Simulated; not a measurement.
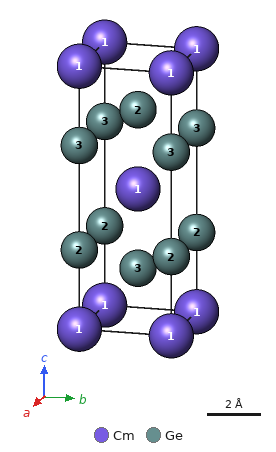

Solid CmGe$_{2}$ (built on the MoSi2 type) (coarse preliminary run), before the relaxation. A spheres-only model of the conventional cell (2 times the calculation's cell), seen slightly off an axis. Lengths and directions refer to the drawn axes.

Case: volume 22.484 Å^3/atom.

Method: DFT PBEsol, scalar-relativistic, plane waves, PAW.

The input:
```yaml
crystal:
  lattice:
    - [-1.8072530109, 1.8072530109, 5.1628578243]
    - [1.8072530109, -1.8072530109, 5.1628578243]
    - [1.8072530109, 1.8072530109, -5.1628578243]
  atoms:
    - { symbol: Cm, position: [0.0, 0.0, 0.0], spin: 7.58 }
    - { symbol: Ge, position: [0.3014321378, 0.3014321378, 0.0] }
    - { symbol: Ge, position: [0.6985678622, 0.6985678622, 0.0] }
basis:
  ecutwfc: 420
  ecutrho_ratio: 4
kpoints:
  mp_grid: { grid: [8, 8, 8] }
hamiltonian:
  xc: pbesol
scf:
  occupations: { method: gaussian, width: 0.05 }
output:
  forces: true
  stress: true
  eigenvalues: true
  populations: true
magnetization:
  spin_polarized: true
relax:
  f_tol: 0.04
  max_steps: 40
  cell: { stress_tol: 0.4, fix: [volume] }
```

Question: What does the optimiser find from here?

Answer: The largest moves relative to the cell, 0.011 Å, are those of Ge2 and Ge3. Ge2 goes along +c. Cm stays in place. The drawn cell changes at constant volume: a = b 3.615 → 3.604 Å (−0.3 %), c 10.326 → 10.383 Å (+0.6 %). Among the contacts that change: Cm1–Ge2 3.113 → 3.141 Å, Cm1–Ge2 (another image) 3.277 → 3.272 Å, Ge2–Ge3 2.768 → 2.772 Å. The space group stays I4/mmm (No. 139). After 1 accepted move (2 points after the start) the energy has fallen by 0.2 meV per atom. The largest force component goes from 0.057 to 0.035 eV/Å. The pressure goes from −5.80 to −5.96 GPa. At 1 point the geometry stayed and the basis and grid were re-selected for the new cell (energy shift of less than 0.05 meV per atom at most each time). The run may lie on a higher electronic state than the lowest, so the end point isn't shown to be the ground-state structure. The run took about 70 core-seconds on a shared host.

History of the run:

| step | E − E(0), meV/atom | largest force component, eV/Å | pressure, GPa | note |
| --- | --- | --- | --- | --- |
| 0 | 0.00 | 0.0574 | -5.80 |  |
| 1 | -0.24 | 0.0353 | -5.96 |  |
| 2 | -0.24 | 0.0353 | -5.96 | same geometry, new basis |

The structure at the end:

```xyz
3
Lattice="-1.8022 1.8022 5.1916 1.8022 -1.8022 5.1916 1.8022 1.8022 -5.1916" Properties=species:S:1:pos:R:3 pbc="T T T"
Cm    1.8022    1.8022    5.1916
Ge    0.0000    0.0000    3.1406
Ge    1.8022    1.8022    2.0510
```
